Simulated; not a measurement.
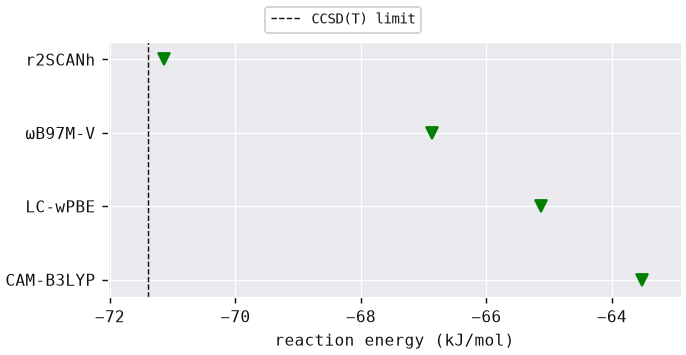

Electronic reaction energy of CH₇PSi (C[SiH2]P) + H₂Se ([SeH2]) → SiPH₅Se (P[SiH2][SeH]) + CH₄ (C) (SMILES in brackets) at several levels (functionals in def2-TZVPP unless a basis is named), isolated molecules at PBE0-D4 triple-zeta geometries, minima by their frequencies, no zero-point or thermal terms. The line is frozen-core CCSD(T) at the basis limit (MP2 extrapolated from triple and quadruple zeta, plus CCSD(T) less MP2 in a smaller set). No dispersion term is added to r2SCANh, LC-wPBE and CAM-B3LYP. The limit lies 4.8 kJ/mol from CCSD(T)/def2-TZVPP, so the line itself is uncertain by a part of that.

Which level comes closest to the line (CCSD(T) limit), and which misses most?

Closest r2SCANh (−71.1 kJ/mol), against −71.4 kJ/mol; farthest CAM-B3LYP (−63.5 kJ/mol).

Give the values.

```
        level  kJ/mol  less CCSD(T) limit
      r2SCANh   −71.1                 0.3
      ωB97M-V   −66.9                 4.5
      LC-wPBE   −65.1                 6.3
    CAM-B3LYP   −63.5                 7.9
CCSD(T) limit   −71.4                 0.0
```

Caveats: no scalar relativity up to krypton; outer-core shells are correlated without core-valence functions, which makes the correlated values less sure.
